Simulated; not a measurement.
## Electronic structure of C2H3ClF (charge +1) in real space

The calculation's input:

```
crystal:
  periodic: [false, false, false]
  atoms:
    - {symbol: C, position_ang: [0.289836, 0.459832, 0.055351]}
    - {symbol: C, position_ang: [-0.029186, -0.804702, 0.146965]}
    - {symbol: F, position_ang: [0.533919, -1.799907, 0.736615]}
    - {symbol: Cl, position_ang: [-1.598659, -1.356198, -0.597817]}
    - {symbol: H, position_ang: [1.192848, 0.794341, 0.556956]}
    - {symbol: H, position_ang: [-0.309207, 1.167455, -0.499744]}
    - {symbol: H, position_ang: [-1.134651, -2.159014, -1.519688]}
basis:
  gaussian: {orbitals: def2-TZVPP}
total_charge: 1
hamiltonian: {xc: pbe0, dispersion: d4}
output: {orbitals: {seedname: orbitals}}
```

Command:

```sh
dft run in.yaml --threads 2 --pin off --events-out ev --progress --plain --max-ram 4352MiB
```

Geometry: PBE0-D4/def2-TZVP.

Level of theory: RKS PBE0-D4/def2-TZVPP.

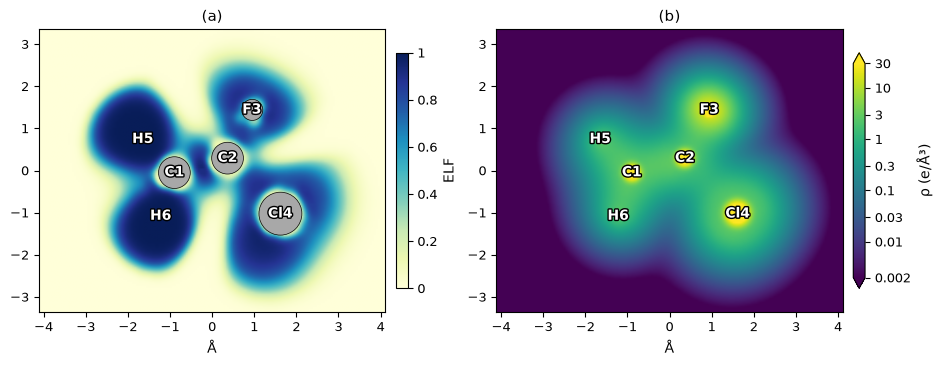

Figure 1. (a) electron localisation function; (b) electron density on the plane of atoms H5, C1 and H6. Grey discs cover the atomic cores in the ELF map.

What does the map show?

Answer. The plane passes through C, F, Cl and H nuclei. C–F (1.29 Å): ρ at the midpoint is about 2.7 e/Å³; the ELF peaks at about 0.85 between the atoms; a shared but strongly polarised pair. C–C (1.31 Å): ρ at the midpoint is about 2.5 e/Å³; the ELF peaks at about 0.95 between the atoms; a short, multiple covalent bond. C–Cl (1.82 Å): the density is about 1.3 e/Å³ at the midpoint; the ELF peaks at about 0.90 between the atoms, as expected for a shared electron pair. C–H (1.08 Å): ρ is about 2.1 e/Å³ halfway; the ELF climbs to about 1 towards the hydrogen, as it does in any bond to H: an ordinary covalent bond to hydrogen. The ELF also peaks beside Cl4 and F3, away from the bonds: lone-pair regions.

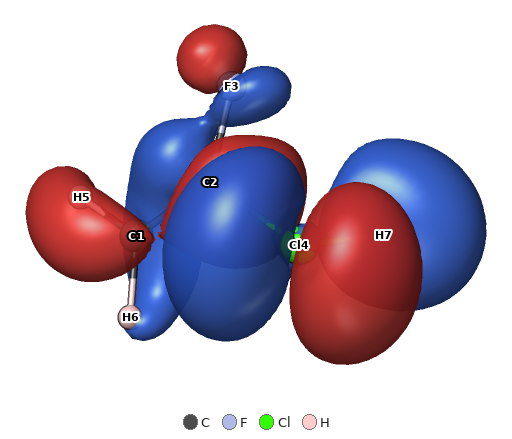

Figure 2. The LUMO at ±0.08 Å⁻³ᐟ² (blue and red are the two phases), seen at a tilt.

Where does this orbital lie, and at what energy?

Answer. Its weight (Hirshfeld) is mainly on Cl4 (about 50 %), C2 (about 20 %), H7 (about 15 %) and C1 (about 10 %). Its energy is −7.23 eV.

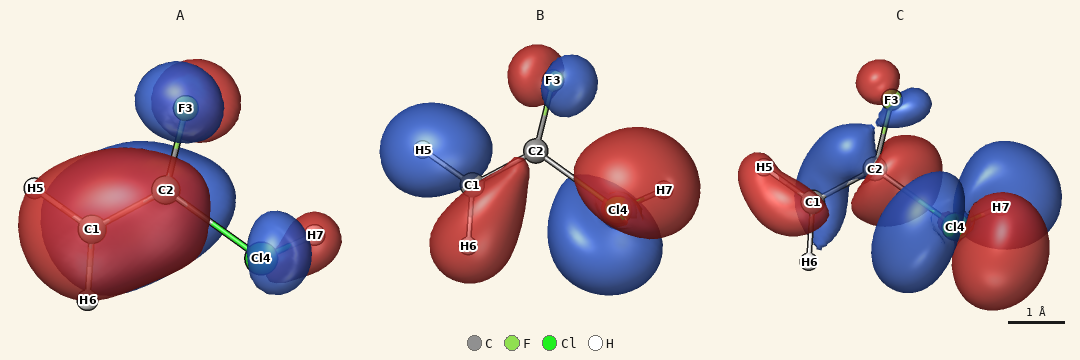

Figure 3. Three frontier orbitals at ±0.1 Å⁻³ᐟ² (blue and red are the two phases), in no order.

Which picture is the HOMO−1, the HOMO and the LUMO?

Answer. B is the HOMO−1 (−17.27 eV). Its weight (Hirshfeld) is mainly on Cl4 (about 55 %), C1 (about 15 %) and H5 (about 10 %). A is the HOMO (−14.23 eV). It lies mainly on C1 (about 40 %), C2 (about 35 %) and F3 (about 15 %); π-bonding across C1–C2. C is the LUMO (−7.23 eV). Its weight (Hirshfeld) is mainly on Cl4 (about 50 %), C2 (about 20 %), H7 (about 15 %) and C1 (about 10 %).

What is the HOMO–LUMO gap?

Answer. 7.00 eV between the orbital energies.

Run time: the PBE0-D4/def2-TZVPP run behind this (7 atoms in its input) took 2.1 s of wall time on 2 threads of Arm Neoverse V2. The host was shared, and the program was a development build.
